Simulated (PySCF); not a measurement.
## A study: C4H8F, doublet, SMILES `CCC[CH]F`

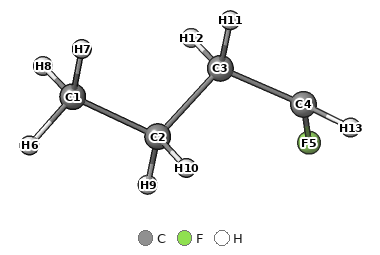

The molecule, with its atoms numbered as below. No frequency check shows the geometry to be a minimum.

Coordinates in Å:

```
C1       2.3626   -0.1294    0.1575
C2       0.9630   -0.3291   -0.4051
C3      -0.0517    0.6287    0.2676
C4      -1.4159    0.4703   -0.2564
F5      -2.1536   -0.5516    0.2270
H6       3.0626   -0.8080   -0.3245
H7       2.7015    0.8905   -0.0110
H8       2.3774   -0.3241    1.2275
H9       0.6388   -1.3577   -0.2390
H10      0.9657   -0.1444   -1.4809
H11      0.2757    1.6566    0.0993
H12     -0.0531    0.4269    1.3411
H13     -1.7335    0.7818   -1.2365
```

## 1. Bonding charge

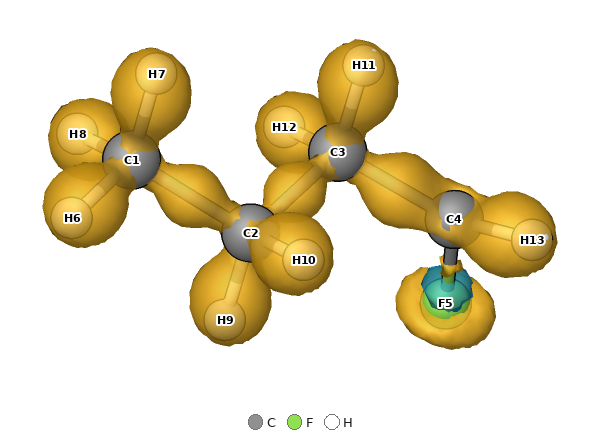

Deformation density (molecule less spherical, spin-averaged free atoms at the same positions), surfaces at ±0.22 e/Å³; yellow: gain, teal: loss.

Computed with PySCF, B3LYP/def2-TZVP, geometry: GFN2-xTB. The stability of the open-shell solution wasn't checked. GFN2-xTB doesn't know the spin state, so this open-shell geometry is rough.

How much density has each bond gained at its critical point, relative to the free atoms?

Answer. The five largest and four smallest: C4–H13: +0.81 e/Å³ at the bond critical point (bond length 1.08 Å, Mayer order 1.0). C2–H9: +0.73 e/Å³ at the bond critical point (bond length 1.09 Å, Mayer order 1.0). C2–H10: +0.72 e/Å³ at the bond critical point (bond length 1.09 Å, Mayer order 1.0). C3–H12: +0.72 e/Å³ at the bond critical point (bond length 1.09 Å, Mayer order 1.0). C3–H11: +0.71 e/Å³ at the bond critical point (bond length 1.09 Å, Mayer order 1.0). C3–C4: +0.59 e/Å³ at the bond critical point (bond length 1.47 Å, Mayer order 1.0). C1–C2: +0.49 e/Å³ at the bond critical point (bond length 1.52 Å, Mayer order 1.0). C2–C3: +0.45 e/Å³ at the bond critical point (bond length 1.55 Å, Mayer order 0.9). C4–F5: −0.06 e/Å³ at the bond critical point (bond length 1.35 Å, Mayer order 1.0); up to 0.6 Å beside the axis the gain reaches +0.27 e/Å³. In all, 2.8 electrons gather in the regions of gain relative to the promolecule. A small or negative value marks a very polar bond, one between electron-rich atoms, whose free-atom densities already overlap strongly, a long bond to a heavier atom, or a closed-shell contact such as a hydrogen bond.

Where do the Hirshfeld charges lie?

Answer. The highest Hirshfeld charge is on H11 (+0.04 e), the lowest on C1 (−0.11 e).

```json
{"atom": "C1", "charge (e)": "−0.11"}
{"atom": "C2", "charge (e)": "−0.06"}
{"atom": "C3", "charge (e)": "−0.08"}
{"atom": "C4", "charge (e)": "+0.04"}
{"atom": "F5", "charge (e)": "−0.10"}
{"atom": "H6", "charge (e)": "+0.04"}
{"atom": "H7", "charge (e)": "+0.04"}
{"atom": "H8", "charge (e)": "+0.04"}
{"atom": "H9", "charge (e)": "+0.04"}
{"atom": "H10", "charge (e)": "+0.03"}
{"atom": "H11", "charge (e)": "+0.04"}
{"atom": "H12", "charge (e)": "+0.04"}
{"atom": "H13", "charge (e)": "+0.04"}
```

## 2. Bond critical points

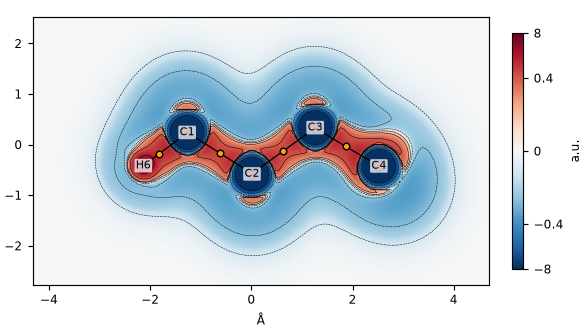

Negative Laplacian of the density (−∇²ρ) in the plane of C1, C2, C3, C4 and H6 (red positive, blue negative, colour scale in a.u., logarithmic beyond ±0.04), with bond paths and bond critical points (dots).

At which bond critical points in this plane is charge locally concentrated, and at which depleted?

Answer. Concentrated (∇²ρ < 0): C1–H6 (−0.97 a.u.); C3–C4 (−0.77 a.u.); C1–C2 (−0.62 a.u.); C2–C3 (−0.55 a.u.). At none is it depleted.

Where along C1–H6 does the critical point lie?

Answer. 0.69 Å from C1 and 0.40 Å from H6.

## 3. Local ionisation energy

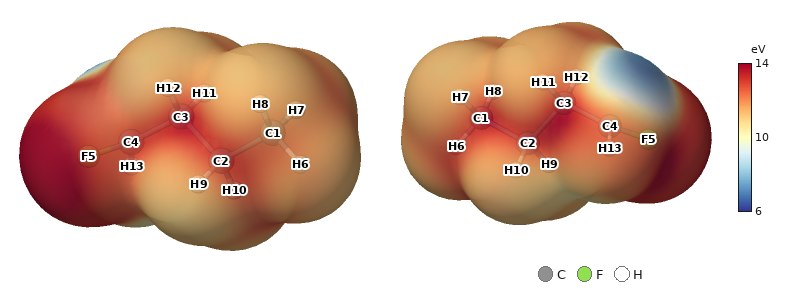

Average local ionisation energy on the surface of electron density 0.001 a.u. (back view left, front view right).

Locate the minima of the map.

Answer. The lowest value is 7.0 eV, 2.1 Å from C4. Further minima include 9.8 eV, 1.8 Å from H13; 11.0 eV, 1.4 Å from H9. For comparison, the highest occupied orbital lies at −5.3 eV.

What volume does the surface enclose, and what is the dipole moment?

Answer. About 114 Å³; the dipole moment is 1.7 D.

## 4. Spin density

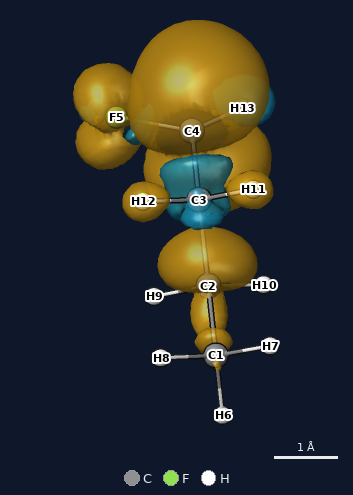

Spin density ρα − ρβ at ±0.01 e/Å³ (yellow: excess α, teal: excess β).

Give the atomic spin populations that go with this picture.

Answer. Hirshfeld spin populations: C4 +0.68, F5 +0.12, C2 +0.05, H13 +0.05 and C3 +0.05. ⟨S²⟩ = 0.75, as for a pure state. The picture also shows regions of β spin from spin polarisation; the Hirshfeld sums, whose atoms overlap, net them against the α spin of neighbours.

## 5. In an electric field

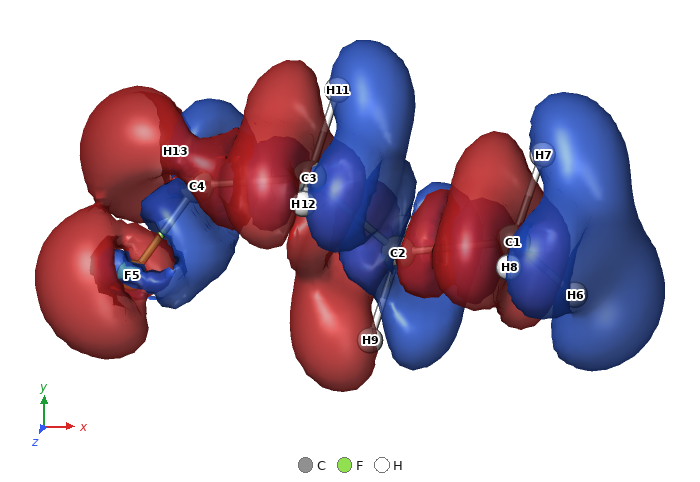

Change of the electron density in a uniform field of 0.21 V/Å, surfaces at ±0.001 e/Å³ (blue: gain, red: loss).

Method: HF/6-311+G**; geometry: GFN2-xTB; program: PySCF. The basis has diffuse s and p functions alone, which still leaves polarisabilities too small, most of all across bonds. The stability of the open-shell solution wasn't checked. GFN2-xTB doesn't know the spin state, so this open-shell geometry is rough.

The field was applied in both directions; the picture shows the one opposite to the script's first.

Along which Cartesian direction does the field point?

Answer. Along −x: electrons gather on the +x side, against the field.

What dipole is induced, and what polarisability does it imply?

Answer. The induced dipole is 0.52 D (along the field); α along this axis, from the fields in both directions, is 51 bohr³ (7.5 Å³).

## 6. Removing or adding an electron

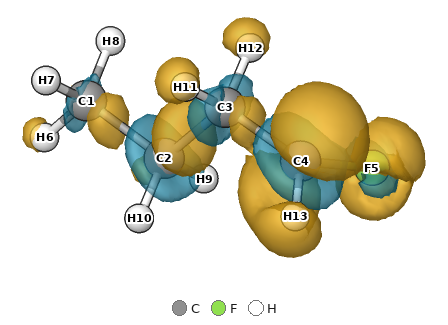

Fukui function f⁻ = ρ(N) − ρ(N−1) at fixed geometry, surfaces at ±0.04 e/Å³ (yellow positive, teal negative).

PySCF calculation, M06-2X/def2-SVP, gas phase; geometry: GFN2-xTB. GFN2-xTB doesn't know the spin state, so this open-shell geometry is rough.

On which atoms does the density change most on removal of an electron?

Answer. f⁻ (Hirshfeld-condensed) is largest on C4 (0.34); the vertical ionisation energy is 8.03 eV (to the singlet cation, which needn't be its lowest state). Condensed values hint at sites of electrophilic attack but needn't mark the atom that reacts. Orbital relaxation makes it negative in places (0.26 e in all).

Run times: 3 timed runs behind this (inputs of 13 atoms) took 6.5 to 78 s of wall time each, on one thread of Intel Xeon Platinum 8488C (Sapphire Rapids). The hosts were shared with other jobs.
